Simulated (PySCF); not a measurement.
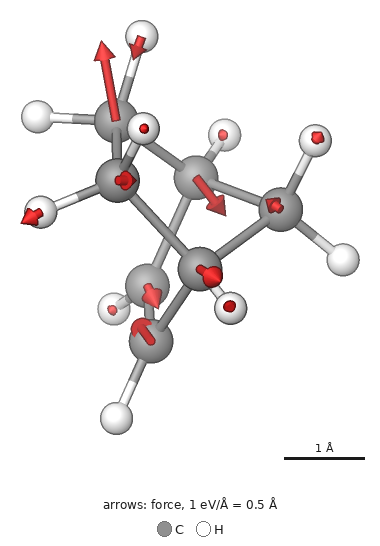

Starting geometry of C₇H₁₀ with the computed forces as red arrows. The picture is a ball-and-stick view, seen from a free direction.

The start comes from GFN2-xTB. Its atoms were then displaced at random by about 0.01 Å.

Computed with PBE0-D3(BJ)/def2-TZVP geometry optimisation, gas phase (PySCF 2.14.0, density-fitted response routines). 

Question: Is this structure relaxed? If not, where do the atoms go?

Answer: It isn't relaxed: the largest force vector, on a C atom, is 2.09 eV/Å. The final displacements follow the starting forces only in part (cosine between the two patterns 0.54). After 8 geometry steps the energy has fallen by 2.32 kcal/mol. An H atom moves most after the best rigid fit: 0.049 Å. By element the largest moves are H 0.049 Å, C 0.034 Å. Some distances before and after: C–C 1.508 → 1.554 Å, C–H 1.118 → 1.093 Å, C–C 1.491 → 1.510 Å, C–C 1.352 → 1.333 Å. Among the angles between lasting bonds that change: C–C–C 105.3° → 102.9°, C–C–H 116.9° → 114.5°, H–C–H 105.5° → 107.8°. Cost: 8 min on 2 threads of Intel(R) Xeon(R) Processor @ 2.50GHz, on a shared host.
